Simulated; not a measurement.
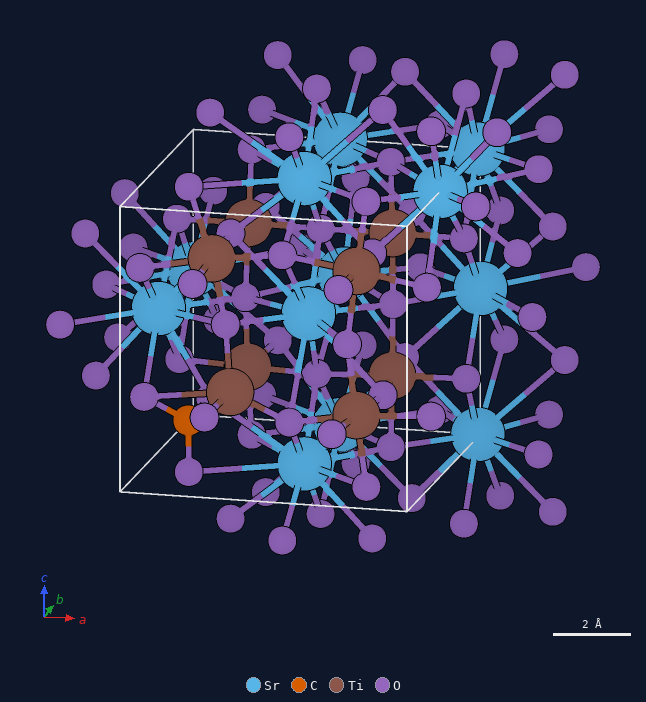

*The structure as given in the input (ball-and-stick view of the cell of the calculation, seen slightly off an axis; bonded neighbours outside the cell are drawn too). An atom can appear more than once, as a periodic image.*

## Single-point calculation, with input and output: Sr8Ti8CO24 (part 1 of 2)

The run: single-point calculation of Sr8Ti8CO24 (defect cell, 41 atoms in the cell). Method and program: DFT, HSE06, PAW, plane waves (unnamed code).

## Input
```yaml
crystal:
  lattice:
    - [7.782821, 0.000000, 0.000000]
    - [0.000000, 7.782821, 0.000000]
    - [0.000000, 0.000000, 7.782821]
  atoms:
    - { symbol: Sr, position: [0.994811, 0.986742, 0.003191] }
    - { symbol: Sr, position: [0.003666, 0.988956, 0.514823] }
    - { symbol: Sr, position: [0.982376, 0.522034, 0.979811] }
    - { symbol: Sr, position: [0.006113, 0.500380, 0.507770] }
    - { symbol: Sr, position: [0.515139, 0.988822, 0.003803] }
    - { symbol: Sr, position: [0.530331, 0.980726, 0.535064] }
    - { symbol: Sr, position: [0.511272, 0.512369, 0.994879] }
    - { symbol: Sr, position: [0.525261, 0.514327, 0.521261] }
    - { symbol: C, position: [0.159065, 0.308790, 0.178119] }
    - { symbol: Ti, position: [0.254682, 0.255191, 0.766894] }
    - { symbol: Ti, position: [0.256352, 0.738889, 0.256026] }
    - { symbol: Ti, position: [0.256254, 0.749638, 0.757693] }
    - { symbol: Ti, position: [0.759530, 0.251766, 0.253114] }
    - { symbol: Ti, position: [0.760288, 0.249612, 0.759027] }
    - { symbol: Ti, position: [0.757730, 0.746903, 0.257436] }
    - { symbol: Ti, position: [0.758293, 0.751065, 0.756159] }
    - { symbol: Ti, position: [0.331184, 0.205754, 0.317219] }
    - { symbol: O, position: [0.174601, 0.254412, 0.012828] }
    - { symbol: O, position: [0.293643, 0.290824, 0.528141] }
    - { symbol: O, position: [0.261798, 0.770156, 0.009994] }
    - { symbol: O, position: [0.253949, 0.716442, 0.505697] }
    - { symbol: O, position: [0.793739, 0.252975, 0.003842] }
    - { symbol: O, position: [0.728204, 0.246609, 0.500789] }
    - { symbol: O, position: [0.751705, 0.750246, 0.005766] }
    - { symbol: O, position: [0.759105, 0.753689, 0.506470] }
    - { symbol: O, position: [0.023456, 0.236563, 0.270596] }
    - { symbol: O, position: [0.004438, 0.254298, 0.716669] }
    - { symbol: O, position: [0.008178, 0.775274, 0.256408] }
    - { symbol: O, position: [0.006503, 0.750688, 0.755077] }
    - { symbol: O, position: [0.519275, 0.277065, 0.204055] }
    - { symbol: O, position: [0.503153, 0.244019, 0.798138] }
    - { symbol: O, position: [0.505880, 0.705277, 0.258027] }
    - { symbol: O, position: [0.506472, 0.752988, 0.753899] }
    - { symbol: O, position: [0.299506, 0.979760, 0.286842] }
    - { symbol: O, position: [0.251512, 0.004177, 0.745026] }
    - { symbol: O, position: [0.191427, 0.480313, 0.212751] }
    - { symbol: O, position: [0.256849, 0.502692, 0.787983] }
    - { symbol: O, position: [0.737571, 0.000996, 0.252746] }
    - { symbol: O, position: [0.761143, 0.000398, 0.760201] }
    - { symbol: O, position: [0.788511, 0.498438, 0.258274] }
    - { symbol: O, position: [0.751021, 0.500723, 0.753060] }
  symmetry: { detect: false }
kpoints:
  mp_grid: { grid: [1, 1, 1], shift: [0.25, 0.25, 0.25] }
hamiltonian:
  xc: hse06
scf:
  occupations: { method: fermi_dirac, width: 0.01 }
output:
  forces: true
  eigenvalues: true
  populations: true
  eigenstates: { kpoints: [[0.25, 0.25, 0.25]], e_range: [-6.0, 6.0], localisation: true }
  write_density: true
  write_potential: true
  elf: true
  volumetric_format: npy
```

Launch command:
```bash
dft run in.yaml --threads 4 --pin off --max-ram 42750MiB --runs-dir r --events-out ev --progress --plain --backend cuda --devices 0, --max-vram 37GiB
```

## What the program printed
```
Pseudopotentials: kind: paw
Functional definition: HSE06
  parameter a = 0.25
  parameter omega = 0.11/bohr
  exchange = pbe_x - a*pbe_x_sr(omega) + a*exact_x_sr(omega)
  correlation = pbe_c
Crystal: 41 atoms, lattice volume = 471.423 Å³
Basis set: ecut = 420 eV, 9171 PW (Γ), exchange–correlation on 108×108×108 points (8 copies of the dense FFT grid, shifted against one another)
Bands: 203, of which v1, the nominal top of the filled ones, is band 162 counted from 1 (161 counted from 0)
Symmetry: 1 space group operations
k-points: 1
Non-local potential: Sr, projectors of the file, l = 0: 3, l = 1: 2, l = 2: 2
Non-local potential: C, projectors of the file, l = 0: 2, l = 1: 2, l = 2: 1
Non-local potential: Ti, projectors of the file, l = 0: 3, l = 1: 2, l = 2: 3, l = 3: 1
Non-local potential: O, projectors of the file, l = 0: 2, l = 1: 2, l = 2: 1
PAW form: soft (Blöchl's): semilocal exchange-correlation on the pseudo side does not see the compensation charge
PAW frozen core: Sr, regenerated for the run's functional, and the local potential with it (the file was generated under x = pbe(κ = 0.804, μ = 0.2195149727645171), c = pbe(β = 0.06672455060314922))
PAW frozen core: C, regenerated for the run's functional, and the local potential with it (the file was generated under x = pbe(κ = 0.804, μ = 0.2195149727645171), c = pbe(β = 0.06672455060314922))
PAW frozen core: Ti, regenerated for the run's functional, and the local potential with it (the file was generated under x = pbe(κ = 0.804, μ = 0.2195149727645171), c = pbe(β = 0.06672455060314922))
PAW frozen core: O, regenerated for the run's functional, and the local potential with it (the file was generated under x = pbe(κ = 0.804, μ = 0.2195149727645171), c = pbe(β = 0.06672455060314922))
PAW one-centre angular grid: Sr, 110 points (default); XC on 64 Gauss nodes
PAW one-centre angular grid: C, 110 points (default); XC on 64 Gauss nodes
PAW one-centre angular grid: Ti, 590 points (default); XC on 64 Gauss nodes
PAW one-centre angular grid: O, 110 points (default); XC on 96 Gauss nodes
Initial density: superposition of atomic densities (neutral atoms: chi_scale 0, normalization atom), corrected by the library's trained network
Initial wavefunctions: pseudopotential atomic-orbital guess
Functional: x = pbe(κ = 0.804, μ = 0.2195149727645171), c = pbe(β = 0.06672455060314922), warm-up for x = pbe(κ = 0.804, μ = 0.2195149727645171) + 0.25 (exact − pbe) at short range (hse, ω = 0.20786987370883472 Å⁻¹), c = pbe(β = 0.06672455060314922); HSE06 as pw.x's `hse` composes it (authors' and Libxc's form: `xc: wpbeh`)
SCF iter   1: F=—  HF=-62278.765918 eV  |F-HF|=—  |Δ(HF+E_count)|=         —  Δρ=1.47e-2  dr2=1.72e0  ethr=1.77e-3  ⟨swp⟩=19.0  Hψ=965  notcnv=0
preconditioner: auto → none  [insulator: Δε(μ)=0.056 eV  Ē_g=12.617 eV  σ=0.010 eV  W_gap=0.89  n_scr=146 (ndim 8)  ℏωp=26.7 eV  f_vac=0.001  D(μ)=21.28/eV (n_scr^D=178)]
SCF iter   2: F=—  HF=-62278.625219 eV  |F-HF|=—  |Δ(HF+E_count)|=   1.41e-1  Δρ=9.56e-3  dr2=5.67e-1  ethr=5.30e-4  ⟨swp⟩=10.0  Hψ=460  notcnv=0  defer=1
preconditioner: auto → Kerker (q_TF=auto, 2.563 Å⁻¹)  [metal: Δε(μ)=0.018 eV  Ē_g=12.642 eV  σ=0.010 eV  W_gap=0.42  n_scr=146 (ndim 8)  ℏωp=26.7 eV  f_vac=0.001  D(μ)=82.16/eV (n_scr^D=1364)]
SCF iter   3: F=—  HF=-62278.607527 eV  |F-HF|=—  |Δ(HF+E_count)|=   1.77e-2  Δρ=4.61e-3  dr2=1.57e-1  ethr=1.75e-4  ⟨swp⟩=4.0  Hψ=414  notcnv=0  defer=4
SCF iter   4: F=—  HF=-62278.598057 eV  |F-HF|=—  |Δ(HF+E_count)|=   9.47e-3  Δρ=2.37e-3  dr2=4.24e-2  ethr=4.85e-5  ⟨swp⟩=6.0  Hψ=455  notcnv=0  defer=5
SCF iter   5: F=—  HF=-62278.596509 eV  |F-HF|=—  |Δ(HF+E_count)|=   1.55e-3  Δρ=1.35e-3  dr2=1.82e-2  ethr=1.31e-5  ⟨swp⟩=6.0  Hψ=432  notcnv=0  defer=3
SCF iter   6: F=—  HF=-62278.595694 eV  |F-HF|=—  |Δ(HF+E_count)|=   8.15e-4  Δρ=4.73e-4  dr2=3.60e-3  ethr=5.61e-6  ⟨swp⟩=5.0  Hψ=427  notcnv=0  defer=6
SCF iter   7: F=—  HF=-62278.595451 eV  |F-HF|=—  |Δ(HF+E_count)|=   2.43e-4  Δρ=2.43e-4  dr2=8.64e-4  ethr=1.11e-6  ⟨swp⟩=8.0  Hψ=507  notcnv=0  defer=4
SCF iter   8: F=—  HF=-62278.595392 eV  |F-HF|=—  |Δ(HF+E_count)|=   5.91e-5  Δρ=2.68e-4  dr2=4.91e-4  ethr=2.67e-7  ⟨swp⟩=5.0  Hψ=378  notcnv=0  defer=2
iter 9 solved again at ethr=1.05e-8 eV; its pass at ethr=1.51e-7 eV (dr2=3.39e-5 eV) is discarded
SCF iter   9: F=—  HF=-62278.595367 eV  |F-HF|=—  |Δ(HF+E_count)|=   2.46e-5  Δρ=6.17e-5  dr2=3.20e-5  ethr=1.05e-8  ⟨swp⟩=6.0  Hψ=746  notcnv=0  defer=1
SCF iter  10: F=—  HF=-62278.595364 eV  |F-HF|=—  |Δ(HF+E_count)|=   3.14e-6  Δρ=2.87e-5  dr2=7.41e-6  ethr=9.89e-9  ⟨swp⟩=5.0  Hψ=387  notcnv=0  defer=1
SCF iter  11: F=—  HF=-62278.595364 eV  |F-HF|=—  |Δ(HF+E_count)|=   5.59e-9  Δρ=1.07e-5  dr2=8.85e-7  ethr=2.29e-9  ⟨swp⟩=5.0  Hψ=421  notcnv=0  defer=1
SCF iter  12: F=—  HF=-62278.595364 eV  |F-HF|=—  |Δ(HF+E_count)|=   9.30e-9  Δρ=5.20e-6  dr2=2.49e-7  ethr=2.73e-10  ⟨swp⟩=6.0  Hψ=408  notcnv=0  defer=1
SCF iter  13: F=—  HF=-62278.595364 eV  |F-HF|=—  |Δ(HF+E_count)|=   2.26e-9  Δρ=2.23e-6  dr2=5.52e-8  ethr=7.70e-11  ⟨swp⟩=5.0  Hψ=373  notcnv=0  defer=1
SCF iter  14: F=—  HF=-62278.595364 eV  |F-HF|=—  |Δ(HF+E_count)|=  2.18e-10  Δρ=1.09e-6  dr2=1.25e-8  ethr=1.70e-11  ⟨swp⟩=6.0  Hψ=418  notcnv=0  defer=1
SCF iter  15: F=—  HF=-62278.595364 eV  |F-HF|=—  |Δ(HF+E_count)|=  4.58e-10  Δρ=1.22e-6  dr2=8.16e-9  ethr=3.87e-12 (applied; sched 3.85e-12)  ⟨swp⟩=5.0  Hψ=382  notcnv=0  defer=1
SCF iter  16: F=—  HF=-62278.595364 eV  |F-HF|=—  |Δ(HF+E_count)|=  9.02e-10  Δρ=4.38e-7  dr2=1.96e-9  ethr=3.75e-12 (applied; sched 2.52e-12)  ⟨swp⟩=4.0  Hψ=370  notcnv=0  defer=1
SCF iter  17: F=-62278.595364 eV  HF=-62278.595364 eV  |F-HF|=2.40e-10  |Δ(HF+E_count)|=  2.84e-10  Δρ=1.70e-7  dr2=3.85e-10  ethr=3.86e-12 (applied; sched 1.00e-12)  ⟨swp⟩=15.0  Hψ=381  notcnv=0
SCF 1 converged in 17 iterations: F = -62278.595364 eV  dr2 = 3.85e-10
  greatest PAW one-centre occupation: 0.999 electrons in one spin orbital (limit 2), on the Ti atom at site 11 (counted from 0), in its partial waves of l = 0
Initial density: handed on by an earlier stage of this run
Initial wavefunctions: those handed on with the density
Functional: x = pbe(κ = 0.804, μ = 0.2195149727645171) + 0.25 (exact − pbe) at short range (hse, ω = 0.20786987370883472 Å⁻¹), c = pbe(β = 0.06672455060314922); HSE06 as pw.x's `hse` composes it (authors' and Libxc's form: `xc: wpbeh`)
Exchange kernel: α = 0.2500, screened, ω = 0.2079 Å⁻¹, Wigner–Seitz truncation, v(0) = 760.8953 eV·Å³, q-mesh 1×1×1, nearest image of the exchange supercell L = 7.78 Å, pair-density grid 40×40×40, without the augmentation charges, whose exchange is taken in its separable form (sized by the pseudopotential files, 54×54×54 at the most)
Frozen-core exchange: fock
preconditioner: auto → none  [insulator: Δε(μ)=0.180 eV  Ē_g=15.335 eV  σ=0.010 eV  W_gap=1.00  n_scr=146 (ndim 8)  ℏωp=26.6 eV  f_vac=0.001  D(μ)=0.05/eV (n_scr^D=0)]
hybrid outer 1: dexx = +2.787e-1 eV, tail = 4.02e-1 eV
preconditioner: auto → none  [insulator: Δε(μ)=0.398 eV  Ē_g=14.833 eV  σ=0.010 eV  W_gap=1.00  n_scr=146 (ndim 8)  ℏωp=26.6 eV  f_vac=0.001  D(μ)=0.00/eV (n_scr^D=0)]
hybrid outer 2: dexx = +1.050e-2 eV, tail = 2.45e-3 eV, Δε = 1.76e-1 eV (about 2.75e-2 eV left of the loop's levels), ΔF = 1.14e-1 eV/Å (tail 1.70e-1)
preconditioner: auto → none  [insulator: Δε(μ)=0.426 eV  Ē_g=14.790 eV  σ=0.010 eV  W_gap=1.00  n_scr=146 (ndim 8)  ℏωp=26.6 eV  f_vac=0.001  D(μ)=0.00/eV (n_scr^D=0)]
Mixer restart at iter 8: flushing history
Mixer restart at iter 24: flushing history
hybrid outer 3: dexx = +8.179e-2 eV, tail = 8.37e-3 eV, Δε = 8.77e-2 eV (about 9.55e-2 eV left of the loop's levels), ΔF = 1.16e-1 eV/Å (tail 8.34e-1)
preconditioner: auto → none  [insulator: Δε(μ)=0.435 eV  Ē_g=14.789 eV  σ=0.010 eV  W_gap=1.00  n_scr=146 (ndim 8)  ℏωp=26.6 eV  f_vac=0.001  D(μ)=0.00/eV (n_scr^D=0)]
Mixer restart at iter 7: flushing history
Mixer restart at iter 19: flushing history
Mixer restart at iter 28: flushing history
hybrid outer 4: dexx = +1.373e-1 eV, tail = inf eV, Δε = 9.03e-2 eV (about 5.65e-2 eV left of the loop's levels), ΔF = 1.09e-1 eV/Å (tail inf)
preconditioner: auto → none  [insulator: Δε(μ)=0.458 eV  Ē_g=14.790 eV  σ=0.010 eV  W_gap=1.00  n_scr=146 (ndim 8)  ℏωp=26.6 eV  f_vac=0.001  D(μ)=0.00/eV (n_scr^D=0)]
Mixer restart at iter 32: flushing history
hybrid outer 5: dexx = +3.115e-3 eV, tail = inf eV, Δε = 1.15e-2 eV (about 2.39e-3 eV left of the loop's levels), ΔF = 1.47e-2 eV/Å (tail inf)
preconditioner: auto → none  [insulator: Δε(μ)=0.459 eV  Ē_g=14.790 eV  σ=0.010 eV  W_gap=1.00  n_scr=146 (ndim 8)  ℏωp=26.6 eV  f_vac=0.001  D(μ)=0.00/eV (n_scr^D=0)]
SCF iter   8: F=—  HF=-62292.056996 eV  |F-HF|=—  |Δ(HF+E_count)|=  7.35e-10  Δρ=3.53e-7  dr2=2.81e-9  ethr=4.18e-12 (applied; sched 1.00e-12)  ⟨swp⟩=5.0  Hψ=369  notcnv=0
SCF iter   9: F=—  HF=-62292.056996 eV  |F-HF|=—  |Δ(HF+E_count)|=   4.73e-9  Δρ=9.83e-7  dr2=7.82e-9  ethr=4.14e-12 (applied; sched 1.00e-12)  ⟨swp⟩=2.0  Hψ=365  notcnv=0
SCF iter  10: F=—  HF=-62292.056996 eV  |F-HF|=—  |Δ(HF+E_count)|=  7.20e-10  Δρ=2.18e-7  dr2=1.83e-9  ethr=4.14e-12 (applied; sched 1.00e-12)  ⟨swp⟩=2.0  Hψ=365  notcnv=0
Mixer restart at iter 10: flushing history
SCF iter  11: F=—  HF=-62292.056996 eV  |F-HF|=—  |Δ(HF+E_count)|=   2.79e-9  Δρ=6.53e-7  dr2=3.52e-9  ethr=4.18e-12 (applied; sched 1.00e-12)  ⟨swp⟩=5.0  Hψ=369  notcnv=0
SCF iter  12: F=—  HF=-62292.056996 eV  |F-HF|=—  |Δ(HF+E_count)|=  6.84e-10  Δρ=6.00e-7  dr2=3.84e-9  ethr=4.14e-12 (applied; sched 1.00e-12)  ⟨swp⟩=2.0  Hψ=365  notcnv=0
```

Timing: the HSE06 single point behind this (41 atoms in its input) took 19 s of wall time on one NVIDIA H100 GPU, with 4 threads of AMD EPYC 7R13. The host was shared, and the unnamed code was a development build.
